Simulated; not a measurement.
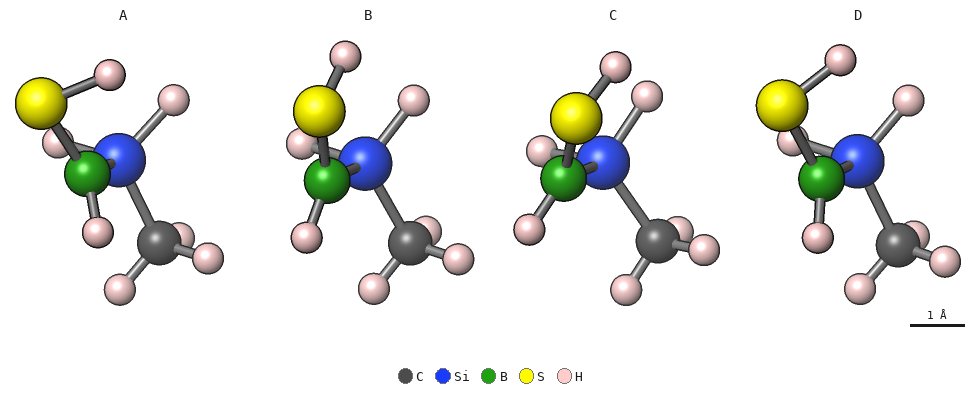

4 geometries from one relaxation of CH7BSSi, in shuffled order. Style: ball-and-stick. Shown from a free direction.

The run was meant to prepare an end point of a later path (torsion) calculation, from a guessed geometry; whether the relaxed structure still is that end point isn't judged here.

Method: RKS BHLYP-D4/6-31G*. Set-up: no spin polarisation; force threshold 0.015 eV/Å; at most 40 steps.

Order the frames from highest to lowest energy.

Answer. A, D, B, C. They are steps 0, 3, 8, 19, at +33.6 kcal/mol, +13.6 kcal/mol, +0.59 kcal/mol relative to the last. The largest move after the best rigid fit is that of an H atom, 1.10 Å. Largest moves by element: H 1.10 Å, S 0.99 Å, B 0.28 Å, C 0.17 Å, Si 0.13 Å. Some distances before and after: H–S 1.447 → 1.338 Å, B–Si 1.921 → 2.013 Å, B–S 1.861 → 1.775 Å, C–H 1.166 → 1.087 Å. Among the angles between lasting bonds that change: B–S–H 90.4° → 100.8°, S–B–H 117.7° → 113.0°, C–Si–B 108.0° → 112.1°. Among other motions, groups turn about B–S by about 85°, B–Si by about 55°. Over 18 accepted moves (19 points after the start) the energy falls by 33.6 kcal/mol. Largest force component: 2.7 eV/Å at the start, 0.011 eV/Å at the end. The line search rejected the trial step at point 7 of the run, counted from 0. The run took 2.6 min on 1 thread of Arm Neoverse N1, on a shared host, peak memory 0.16 GiB.
